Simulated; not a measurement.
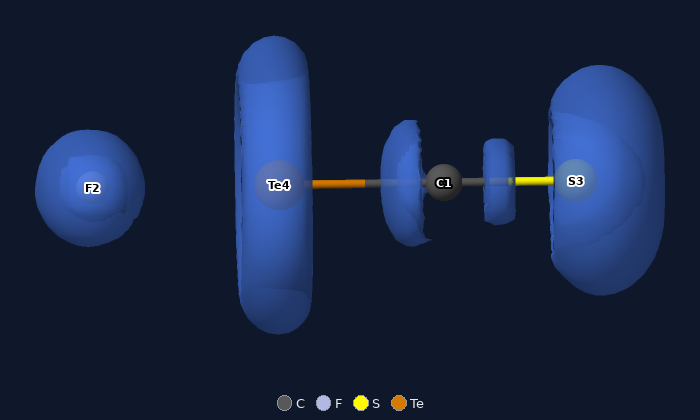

*CFSTe (charge −1). Isosurface of the ELF at 0.8 (blue), seen from one side. Only the valence region is drawn (cores and ρ < 0.01 e/Å³ removed).*

Geometry: r2SCAN-D4/def2-SVPD; core potentials replace the inner electrons of Te.

The calculation used isolated molecule in a Gaussian basis; Kohn-Sham density functional theory, functional PBE0.

**Where are the electrons localised?**

The surface consists of one region between bonded C–S atoms (shared pairs), one region between bonded C–Te atoms (shared pairs), one ring or bowl of non-bonding electrons around S, one region wrapped around F (its valence shell) and one region wrapped around Te (its valence shell). Profiles from the grid: C–S (1.60 Å): the ELF peaks at about 0.90 between the atoms, as expected for localised, covalent bonding. C–Te (1.99 Å): the ELF peaks at about 0.90 between the atoms: localised, covalent bonding.

The run behind this (4 atoms in its input) took 18 s (wall time) on one thread of Intel Xeon at 2.5 GHz (Skylake/Cascade Lake). The host was shared, so the time is rough. The program was a development build.
